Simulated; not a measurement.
**C3H7NOSi (SMILES C=C1O[Si]1(C)N): density, localisation and related maps**

```yaml
atoms:
  - { symbol: C, position_ang: [2.6298, -0.6571, 0.2363] }
  - { symbol: C, position_ang: [1.3800, -0.1716, 0.2623] }
  - { symbol: O, position_ang: [0.7850, 0.7465, 1.1601] }
  - { symbol: Si, position_ang: [-0.3362, 0.2417, -0.0843] }
  - { symbol: C, position_ang: [-1.8179, -0.6985, 0.5446] }
  - { symbol: N, position_ang: [-0.7681, 1.3171, -1.3470] }
  - { symbol: H, position_ang: [3.3709, -0.3509, 0.9932] }
  - { symbol: H, position_ang: [2.9287, -1.3721, -0.5428] }
  - { symbol: H, position_ang: [-2.2896, -1.3001, -0.2579] }
  - { symbol: H, position_ang: [-1.5038, -1.3752, 1.3623] }
  - { symbol: H, position_ang: [-2.5821, -0.0014, 0.9473] }
  - { symbol: H, position_ang: [-0.0664, 1.8854, -1.8237] }
  - { symbol: H, position_ang: [-1.7096, 1.7014, -1.4356] }
```

Computed with an electronic-structure code, RKS PBE-D4/def2-SVP.

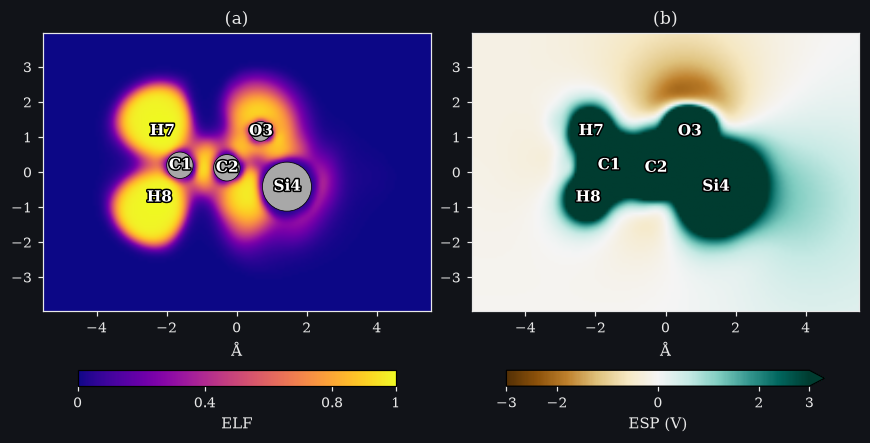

Figure 1. (a) ELF; (b) electrostatic potential on the plane of atoms H7, C1 and H8. Grey discs cover the atomic cores in the ELF map.

What do the fields say about this system?

Answer. The section cuts through C, O, Si and H sites.
C–C (1.34 Å): the ELF peaks at about 0.95 between the atoms; a short, multiple covalent bond.
C–O (1.42 Å): the ELF peaks at about 0.85 between the atoms (a shared but strongly polarised pair).
Si–O (1.75 Å): the ELF peaks at about 0.80 between the atoms; a shared but strongly polarised pair.
C–Si (1.80 Å): the ELF peaks at about 0.85 between the atoms; a covalent bond.
The ELF also peaks beside O3, away from the bonds: lone-pair regions.
In this plane, outside the dense part of the molecule, the potential is most negative (−2.1 V) near O3.

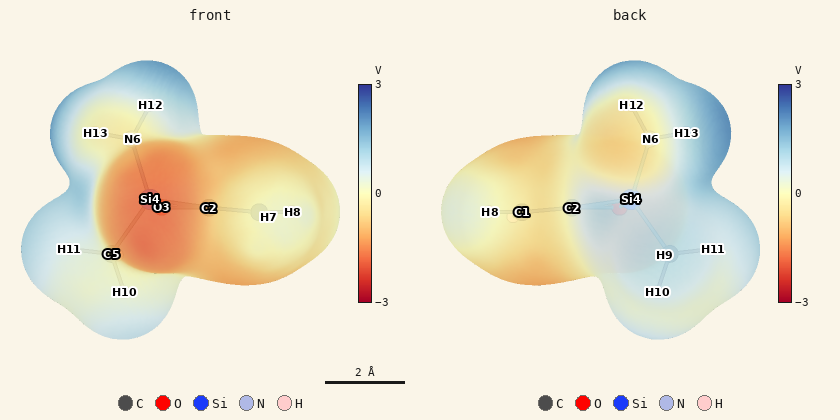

Figure 2. The electrostatic potential painted on the density surface at 0.002 e/bohr³, seen from the front and from behind; red is negative and blue positive.

Describe the electrostatic potential map.

Answer. The most negative region (about −1.7 V, or −39 kcal/mol for a unit charge) lies over O3, the most positive (about +2.0 V, or +46 kcal/mol for a unit charge) over H13. O3 is a likely acceptor of a hydrogen bond.

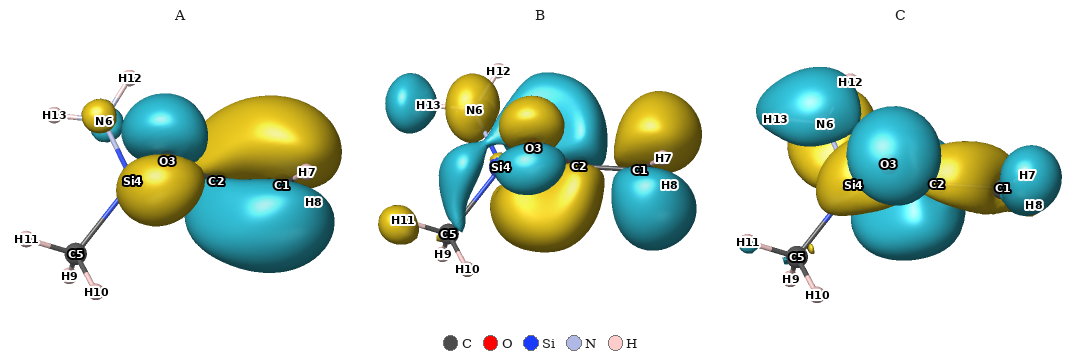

Figure 3. Three frontier orbitals at ±0.08 Å⁻³ᐟ² (yellow and cyan are the two phases), in no order.

Order the three orbitals by energy and name them.

Answer. C is the HOMO−1 (−5.71 eV). Its weight (Hirshfeld) is mainly on O3 (about 30 %), C2 (about 20 %), N6 (about 20 %) and Si4 (about 15 %). A is the HOMO (−4.94 eV). It lies mainly on C1 (about 40 %), O3 (about 30 %) and C2 (about 20 %). B is the LUMO (−0.28 eV). It lies mainly on C1 (about 25 %), C2 (about 25 %), Si4 (about 15 %) and O3 (about 15 %).

What is the HOMO–LUMO gap?

Answer. 4.66 eV between the orbital energies.

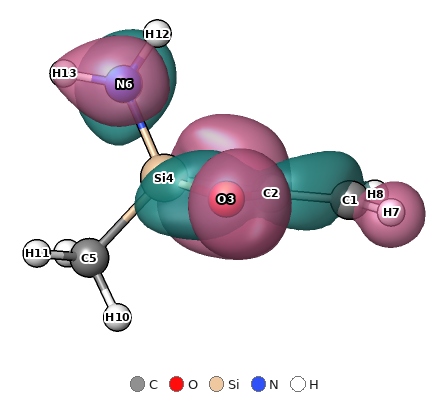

Figure 4. The HOMO−1 at ±0.1 Å⁻³ᐟ² (teal and pink are the two phases), seen across its widest extent.

Where does this orbital lie, and at what energy?

Answer. Its weight (Hirshfeld) is mainly on O3 (about 30 %), C2 (about 20 %), N6 (about 20 %) and Si4 (about 15 %). Its energy is −5.71 eV.

The PBE-D4/def2-SVP relaxation behind this (13 atoms in its input) took 45 s on 2 threads of Arm Neoverse V1, with a peak memory of 0.16 GiB. The command was `dft run input.yaml --threads 2 --pin off --max-ram 3072MiB --backend cpu --events-out ev --progress --plain --runs-dir out`. The host was shared with other jobs. The program was a development build.
